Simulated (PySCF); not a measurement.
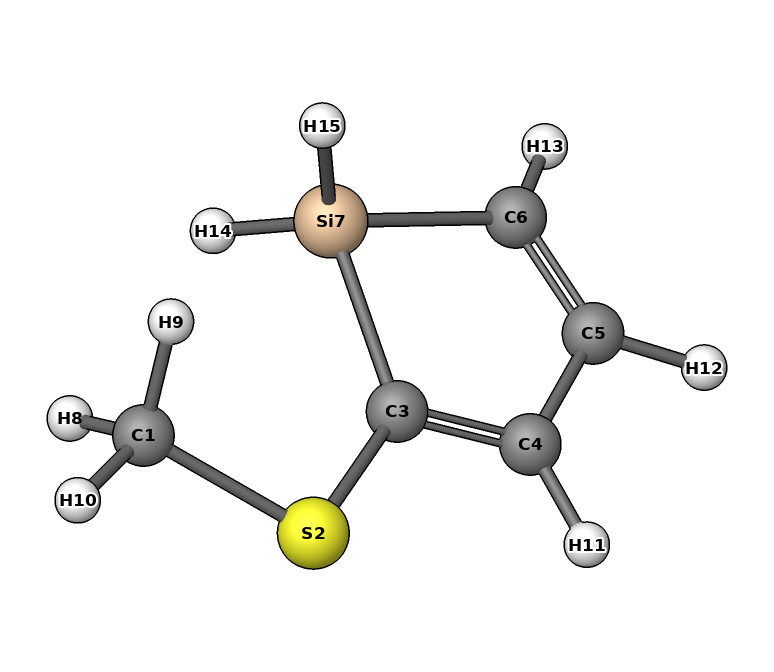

The questions are on isotropic NMR shieldings of the C atoms. Geometry: a frame of a GFN2-xTB molecular-dynamics simulation, not a minimum. Level of theory: GIAO PBE0/pcSseg-1 NMR shielding, non-relativistic, gas phase (PySCF 2.14.0).

Give the isotropic NMR shieldings of the C atoms atom by atom.

| atom | σ (ppm) |
| --- | --- |
| C1 | 162.0 |
| C3 | 28.8 |
| C4 | 48.0 |
| C5 | 40.9 |
| C6 | 70.8 |

The PBE0/pcSseg-1 NMR shielding run behind this (15 atoms in its input) needed 63 s (wall time) on one thread (processor not recorded).
